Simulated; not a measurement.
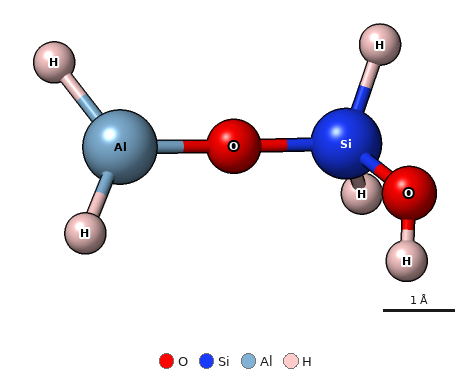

Figure 1. The starting structure (ball-and-stick view, seen at a tilt). Sticks mark near contacts.

Geometry relaxation of AlSiH₅O₂

AlSiH₅O₂, computed with wB97X-V/def2-SVP, RKS.

The geometry comes from this level: PBE0-D4/def2-TZVP. Figures and captions count atoms from 1; the log counts them from 0 in places.

The program's output
```
The last accepted step is kept in runs//last_step.txt (removed where the run ends without a failure and the disk answers)
Functional definition: wB97X-V
  name "wB97X-V"
  parameter omega = 0.3/bohr
  parameter cx = 0.167
  parameter cx1 = 0.603
  parameter cx2 = 1.194
  parameter css0 = 0.556
  parameter css1 = -0.257
  parameter cos0 = 1.219
  parameter cos1 = -1.850
  parameter b = 6.0
  parameter c = 0.01
  exchange = spin_sum(e_x_unif_sr(omega)*poly(b97_u_x, 1 - cx, cx1, cx2)) + cx*exact_x_sr(omega) + exact_x_lr(omega)
  correlation = spin_sum(e_c_pw_same_spin*poly(b97_u_same, css0, css1))
      + integral(e_c_pw_opposite_spin*poly(b97_u_opposite, cos0, cos1)) + vv10(b, c)
891 factors; integrals over basis functions are off by at most 4.0e-4 eV
316 factors; integrals over basis functions are off by at most 9.6e-7 eV
mean field evaluation 1: about -18635.5028 eV, gradient 6.0e1 eV
mean field evaluation 2: about -18634.0821 eV, gradient 6.7e1 eV
mean field evaluation 4: about -18641.7912 eV, gradient 2.9e0 eV
mean field evaluation 8: about -18641.8076 eV, gradient 3.8e-2 eV
mean field -18641.80762339 eV, -685.0737942884 hartree, gradient 2.3e-5 eV, S^2 0.000000; 0 other end points of the search recorded, 0 dependent functions left out
the calculation of the forces begins
reference -18641.80762129 eV, -685.0737942114 hartree; 24, 24 occupied and 65, 65 virtual orbitals, 891 factors
relax step   1: F+E_penalty+E_count = -18641.80762339 eV  Δ(F+E_penalty+E_count) = +0.000e0 eV  max|allowed force component| = 7.496e-1 eV/Å  Δτ_max = 0.0000 Å  (25 SCF iters, accepted)
these checks for a lower state are left out or cut short: starts, cluster_reference, orbital_swaps, neighbouring_geometries, increment
891 factors; integrals over basis functions are off by at most 4.2e-4 eV
316 factors; integrals over basis functions are off by at most 9.7e-7 eV
mean field evaluation 16: about -18641.8252 eV, gradient 1.3e0 eV
mean field -18641.82911979 eV, -685.0745842667 hartree, gradient 2.0e-5 eV, S^2 0.000000; 0 other end points of the search recorded, 0 dependent functions left out
the calculation of the forces begins
reference -18641.82911769 eV, -685.0745841896 hartree; 24, 24 occupied and 65, 65 virtual orbitals, 891 factors
relax step   2: F+E_penalty+E_count = -18641.82911979 eV  Δ(F+E_penalty+E_count) = -2.150e-2 eV  max|allowed force component| = 4.198e-1 eV/Å  Δτ_max = 0.0181 Å  (26 SCF iters, accepted)
these checks for a lower state are left out or cut short: starts, cluster_reference, orbital_swaps, neighbouring_geometries, increment
891 factors; integrals over basis functions are off by at most 4.2e-4 eV
316 factors; integrals over basis functions are off by at most 9.7e-7 eV
mean field -18641.83639051 eV, -685.0748514608 hartree, gradient 1.9e-5 eV, S^2 0.000000; 0 other end points of the search recorded, 0 dependent functions left out
the calculation of the forces begins
reference -18641.83638841 eV, -685.0748513835 hartree; 24, 24 occupied and 65, 65 virtual orbitals, 891 factors
relax step   3: F+E_penalty+E_count = -18641.83639051 eV  Δ(F+E_penalty+E_count) = -7.271e-3 eV  max|allowed force component| = 3.778e-2 eV/Å  Δτ_max = 0.0134 Å  (26 SCF iters, accepted)
these checks for a lower state are left out or cut short: starts, cluster_reference, orbital_swaps, neighbouring_geometries, increment
891 factors; integrals over basis functions are off by at most 4.2e-4 eV
316 factors; integrals over basis functions are off by at most 9.8e-7 eV
mean field -18641.83656873 eV, -685.0748580101 hartree, gradient 1.1e-5 eV, S^2 0.000000; 0 other end points of the search recorded, 0 dependent functions left out
the calculation of the forces begins
reference -18641.83656663 eV, -685.0748579329 hartree; 24, 24 occupied and 65, 65 virtual orbitals, 891 factors
relax step   4: F+E_penalty+E_count = -18641.83656873 eV  Δ(F+E_penalty+E_count) = -1.782e-4 eV  max|allowed force component| = 1.739e-2 eV/Å  Δτ_max = 0.0068 Å  (24 SCF iters, accepted)
these checks for a lower state are left out or cut short: starts, cluster_reference, orbital_swaps, neighbouring_geometries, increment
891 factors; integrals over basis functions are off by at most 4.2e-4 eV
316 factors; integrals over basis functions are off by at most 9.7e-7 eV
mean field evaluation 32: about -18641.8346 eV, gradient 3.1e-1 eV
mean field -18641.83668669 eV, -685.0748623452 hartree, gradient 1.3e-5 eV, S^2 0.000000; 0 other end points of the search recorded, 0 dependent functions left out
the calculation of the forces begins
reference -18641.83668459 eV, -685.0748622680 hartree; 24, 24 occupied and 65, 65 virtual orbitals, 891 factors
relax step   5: F+E_penalty+E_count = -18641.83668669 eV  Δ(F+E_penalty+E_count) = -1.180e-4 eV  max|allowed force component| = 1.581e-2 eV/Å  Δτ_max = 0.0075 Å  (24 SCF iters, accepted)
these checks for a lower state are left out or cut short: starts, cluster_reference, orbital_swaps, neighbouring_geometries, increment
891 factors; integrals over basis functions are off by at most 4.3e-4 eV
316 factors; integrals over basis functions are off by at most 9.7e-7 eV
mean field -18641.83684124 eV, -685.0748680246 hartree, gradient 2.0e-5 eV, S^2 0.000000; 0 other end points of the search recorded, 0 dependent functions left out
the calculation of the forces begins
reference -18641.83683914 eV, -685.0748679474 hartree; 24, 24 occupied and 65, 65 virtual orbitals, 891 factors
relax step   6: F+E_penalty+E_count = -18641.83684124 eV  Δ(F+E_penalty+E_count) = -1.545e-4 eV  max|allowed force component| = 1.365e-2 eV/Å  Δτ_max = 0.0224 Å  (26 SCF iters, accepted)
these checks for a lower state are left out or cut short: starts, cluster_reference, orbital_swaps, neighbouring_geometries, increment
891 factors; integrals over basis functions are off by at most 4.3e-4 eV
316 factors; integrals over basis functions are off by at most 9.7e-7 eV
mean field -18641.83684855 eV, -685.0748682932 hartree, gradient 4.8e-5 eV, S^2 0.000000; 0 other end points of the search recorded, 0 dependent functions left out
the calculation of the forces begins
reference -18641.83684645 eV, -685.0748682161 hartree; 24, 24 occupied and 65, 65 virtual orbitals, 891 factors
relax step   7: F+E_penalty+E_count = -18641.83684855 eV  Δ(F+E_penalty+E_count) = -7.311e-6 eV  max|allowed force component| = 3.802e-3 eV/Å  Δτ_max = 0.0019 Å  (20 SCF iters, accepted)
```

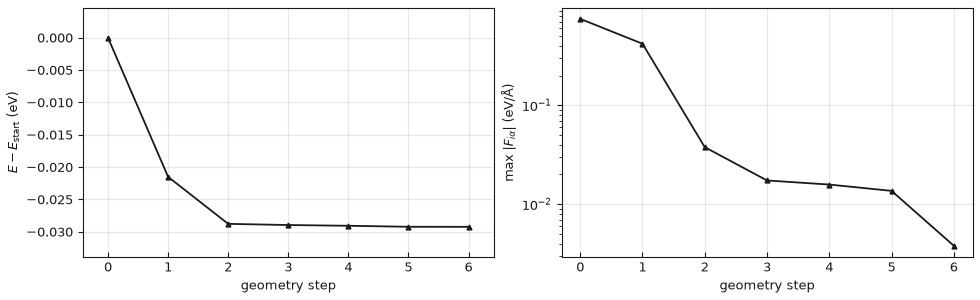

Figure 2. Progress of the relaxation, step by step (the first geometry is step 0 here and step 1 in the log).

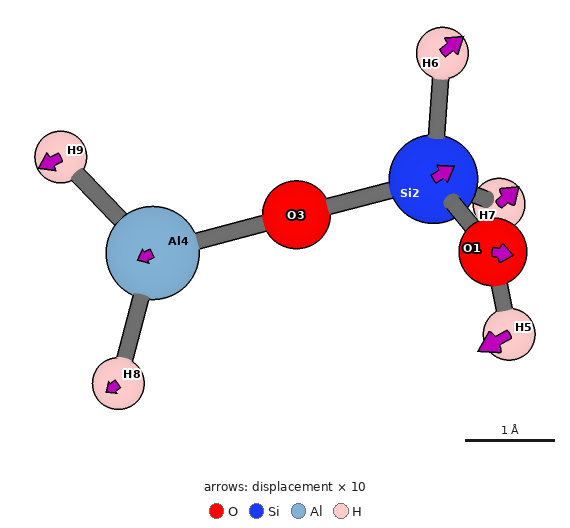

Figure 3. The starting structure with the displacements as pink arrows, magnified 10 times (ball-and-stick view, seen at a tilt). The two geometries are laid on each other by the best rigid fit. The atom that moves furthest after the best rigid fit is H5 (0.044 Å). Largest moves by element: H 0.044 Å, Si 0.029 Å, O 0.026 Å, Al 0.020 Å. Among the contacts that change: Si2–O3 1.619 → 1.647 Å, O1–Si2 1.642 → 1.662 Å, O3–Al4 1.683 → 1.702 Å, O1–H5 0.958 → 0.963 Å. After 6 geometry steps the energy has fallen by 0.029 eV. Largest force component: 0.75 eV/Å at the start, 0.0038 eV/Å at the end. (Atoms are counted from 1 in the order of the input.)

```
891 factors; integrals over basis functions are off by at most 4.3e-4 eV
316 factors; integrals over basis functions are off by at most 9.7e-7 eV
mean field -18641.83684855 eV, -685.0748682932 hartree, gradient 4.8e-5 eV, S^2 0.000000; 1 other end points of the search recorded, 0 dependent functions left out
the calculation of the forces begins
reference -18641.83684645 eV, -685.0748682161 hartree; 24, 24 occupied and 65, 65 virtual orbitals, 891 factors
Total energy: -18641.83684645 eV, -685.0748682161 hartree
Atom 0 at    -0.806182     1.852412    -0.902973 Å, force    -0.001661    -0.001402     0.003802 eV/Å
Atom 1 at     0.180074     1.223367     0.277062 Å, force     0.003737    -0.000703    -0.002161 eV/Å
Atom 2 at     0.251707    -0.420031     0.199934 Å, force    -0.001266     0.003232     0.000035 eV/Å
Atom 3 at     0.323097    -2.100279    -0.064104 Å, force    -0.000077    -0.000973     0.000338 eV/Å
Atom 4 at    -1.748773     1.668138    -0.831879 Å, force     0.000280     0.000562    -0.001697 eV/Å
Atom 5 at     1.517387     1.810887     0.016846 Å, force     0.001064     0.000018    -0.000381 eV/Å
Atom 6 at    -0.324739     1.590396     1.632525 Å, force    -0.002010    -0.000940    -0.000002 eV/Å
Atom 7 at    -0.964964    -2.812428    -0.640648 Å, force    -0.000049    -0.000143     0.000132 eV/Å
Atom 8 at     1.660892    -2.858562     0.295939 Å, force    -0.000018     0.000349    -0.000067 eV/Å
Dipole moment:    -0.226578    -0.171067     0.093226 e Å
```

Trajectory as extended XYZ (Å, eV, eV/Å), 7 frames, from step=1 to step=7
```
9
Properties=species:S:1:pos:R:3:forces:R:3 step=1 energy=-18641.80762
O    -0.7951    1.8294   -0.8982   -0.1786   0.2650  -0.4861
Si    0.1730    1.1967    0.2669    0.3369   0.7496   0.4160
O     0.2508   -0.4189    0.1977    0.0031  -0.4360   0.0233
Al    0.3257   -2.0805   -0.0606    0.0327  -0.5912  -0.0792
H    -1.7408    1.7058   -0.8109   -0.2685  -0.0303  -0.0013
H     1.5061    1.7828    0.0050    0.1053   0.0382   0.0171
H    -0.3373    1.5649    1.6142   -0.0284   0.0426   0.1210
H    -0.9595   -2.7957   -0.6368   -0.0101  -0.0185  -0.0085
H     1.6656   -2.8306    0.3054    0.0078  -0.0194  -0.0022
9
Properties=species:S:1:pos:R:3:forces:R:3 step=2 energy=-18641.82912
O    -0.8030    1.8389   -0.9030   -0.1486   0.1299  -0.2574
Si    0.1751    1.2070    0.2671    0.1859   0.4198   0.2899
O     0.2523   -0.4217    0.1978   -0.0024  -0.2285  -0.0003
Al    0.3264   -2.0931   -0.0602    0.0168  -0.3056  -0.0499
H    -1.7519    1.7091   -0.8169   -0.0530  -0.0185   0.0044
H     1.5136    1.7952    0.0135    0.0113  -0.0014  -0.0098
H    -0.3321    1.5787    1.6205   -0.0079   0.0032   0.0186
H    -0.9571   -2.8116   -0.6392   -0.0022   0.0010   0.0021
H     1.6652   -2.8485    0.3031    0.0001   0.0001   0.0024
9
Properties=species:S:1:pos:R:3:forces:R:3 step=3 energy=-18641.83639
O    -0.8067    1.8484   -0.9052   -0.0260   0.0244  -0.0378
Si    0.1774    1.2183    0.2740    0.0202   0.0219   0.0339
O     0.2543   -0.4241    0.1986   -0.0101  -0.0181  -0.0050
Al    0.3281   -2.1043   -0.0651   -0.0060  -0.0065   0.0168
H    -1.7555    1.7052   -0.8247    0.0190  -0.0166   0.0136
H     1.5164    1.8036    0.0132   -0.0130  -0.0011   0.0074
H    -0.3319    1.5878    1.6286    0.0112  -0.0081  -0.0173
H    -0.9592   -2.8208   -0.6385    0.0040   0.0027  -0.0049
H     1.6655   -2.8603    0.3018    0.0006   0.0013  -0.0066
9
Properties=species:S:1:pos:R:3:forces:R:3 step=4 energy=-18641.83657
O    -0.8072    1.8486   -0.9056    0.0071   0.0163  -0.0174
Si    0.1785    1.2198    0.2741   -0.0067  -0.0083   0.0127
O     0.2537   -0.4236    0.2001   -0.0079  -0.0002  -0.0017
Al    0.3256   -2.1046   -0.0611    0.0061   0.0102  -0.0104
H    -1.7549    1.6986   -0.8257    0.0063  -0.0166   0.0129
H     1.5168    1.8059    0.0147   -0.0038  -0.0002  -0.0020
H    -0.3295    1.5885    1.6283    0.0029  -0.0002  -0.0028
H    -0.9595   -2.8192   -0.6411   -0.0017   0.0003   0.0048
H     1.6650   -2.8600    0.2990   -0.0022  -0.0013   0.0039
9
Properties=species:S:1:pos:R:3:forces:R:3 step=5 energy=-18641.83669
O    -0.8069    1.8493   -0.9052    0.0113   0.0124  -0.0080
Si    0.1789    1.2208    0.2751   -0.0077  -0.0158  -0.0025
O     0.2533   -0.4228    0.2002   -0.0065   0.0068  -0.0001
Al    0.3250   -2.1036   -0.0621    0.0051   0.0089  -0.0057
H    -1.7534    1.6913   -0.8272    0.0004  -0.0135   0.0096
H     1.5166    1.8073    0.0153    0.0019   0.0013  -0.0019
H    -0.3281    1.5891    1.6293   -0.0012   0.0009   0.0033
H    -0.9608   -2.8178   -0.6410   -0.0020   0.0002   0.0028
H     1.6639   -2.8597    0.2983   -0.0012  -0.0012   0.0025
9
Properties=species:S:1:pos:R:3:forces:R:3 step=6 energy=-18641.83684
O    -0.8062    1.8516   -0.9032   -0.0096  -0.0002   0.0041
Si    0.1806    1.2234    0.2770   -0.0085  -0.0102  -0.0092
O     0.2520   -0.4201    0.2001    0.0009   0.0063  -0.0003
Al    0.3231   -2.1003   -0.0643    0.0015  -0.0012   0.0024
H    -1.7493    1.6696   -0.8309    0.0136   0.0013  -0.0011
H     1.5177    1.8109    0.0167    0.0030   0.0011  -0.0003
H    -0.3255    1.5900    1.6318   -0.0004   0.0024   0.0056
H    -0.9647   -2.8129   -0.6408   -0.0008   0.0005  -0.0005
H     1.6607   -2.8585    0.2964    0.0002  -0.0002  -0.0006
9
Properties=species:S:1:pos:R:3:forces:R:3 step=7 energy=-18641.83685
O    -0.8062    1.8524   -0.9030   -0.0017  -0.0014   0.0038
Si    0.1801    1.2234    0.2771    0.0037  -0.0007  -0.0022
O     0.2517   -0.4200    0.1999   -0.0013   0.0032   0.0000
Al    0.3231   -2.1003   -0.0641   -0.0001  -0.0010   0.0003
H    -1.7488    1.6681   -0.8319    0.0003   0.0006  -0.0017
H     1.5174    1.8109    0.0168    0.0011   0.0000  -0.0004
H    -0.3247    1.5904    1.6325   -0.0020  -0.0009   0.0000
H    -0.9650   -2.8124   -0.6406    0.0000  -0.0001   0.0001
H     1.6609   -2.8586    0.2959    0.0000   0.0003  -0.0001
```

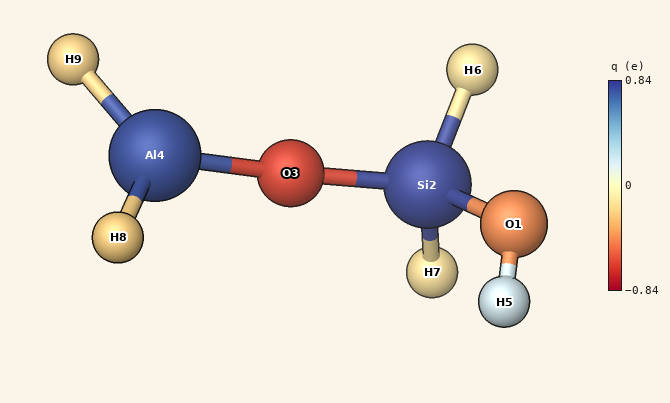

Figure 4. Mulliken charges, as the colour of each atom (ball-and-stick view, seen at a tilt; atoms are numbered from 1 in the order of the input). By element: O −0.63 to −0.42, Si +0.80, Al +0.76 and H −0.21 to +0.19 e.

The run was set up as follows.

Input file
```yaml
crystal:
  periodic: [false, false, false]
  atoms:
    - {symbol: O, position_ang: [-0.795100, 1.829400, -0.898200]}
    - {symbol: Si, position_ang: [0.173000, 1.196700, 0.266900]}
    - {symbol: O, position_ang: [0.250800, -0.418900, 0.197700]}
    - {symbol: Al, position_ang: [0.325700, -2.080500, -0.060600]}
    - {symbol: H, position_ang: [-1.740800, 1.705800, -0.810900]}
    - {symbol: H, position_ang: [1.506100, 1.782800, 0.005000]}
    - {symbol: H, position_ang: [-0.337300, 1.564900, 1.614200]}
    - {symbol: H, position_ang: [-0.959500, -2.795700, -0.636800]}
    - {symbol: H, position_ang: [1.665600, -2.830600, 0.305400]}
basis:
  gaussian:
    orbitals: def2-SVP
hamiltonian:
  xc: {name: wB97X-V}
relax: {}
```

Command:
```bash
dft run in.yaml --threads 1 --pin off --max-ram 3480MiB --events-out events.jsonl --progress --plain --runs-dir runs
```

Summary

- outcome: converged
- total energy: −685.074868 hartree
- basis functions: 89
- largest force: 0.004 eV/Å
- SCF solution under orbital rotations: stable
- dipole moment: 1.44 D
- hardware: 1 thread of Arm Neoverse V2, 24 GiB of memory available, shared host
- wall time: 77 s
- peak memory: 0.26 GiB
